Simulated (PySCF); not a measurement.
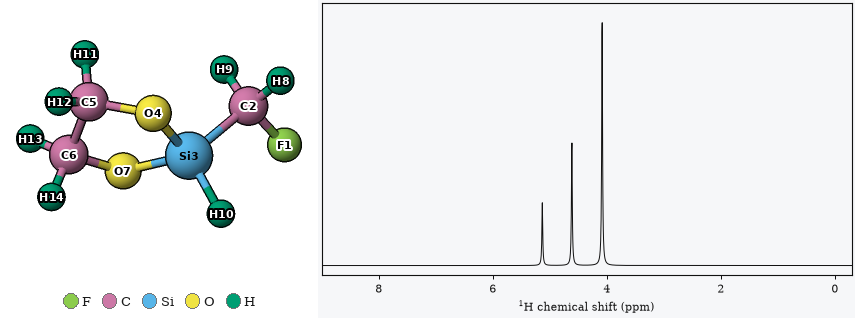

Spectrum and numbered structure of C₃H₇FO₂Si, SMILES FC[SiH]1OCCO1. GIAO shifts, PBE0/pcSseg-1 (IEF-PCM acetonitrile) in PySCF, at a PBE0-D3(BJ)/def2-SVP geometry (no frequency check), against TMS for ¹H computed at the same level. fully decoupled, line heights follow the number of nuclei, widths are arbitrary (no quadrupolar broadening); values of one conformer, averaged over nuclei that symmetry, rotation about single bonds or ring flips exchange, these motions taken as fast; other conformers aren't averaged in.

### Assign the ¹H signals to the numbered atoms.

| δ (ppm) | nuclei | atoms |
| --- | --- | --- |
| 5.13 | 1 | H10 |
| 4.61 | 2 | H8, H9 |
| 4.08 | 4 | H11, H12, H13, H14 |

Time and hardware: the PBE0/pcSseg-1 NMR shielding run behind this (14 atoms in its input) took 34 s of wall time on one thread of Arm Neoverse N1, with a peak memory of 0.96 GiB. The host was shared with other jobs.
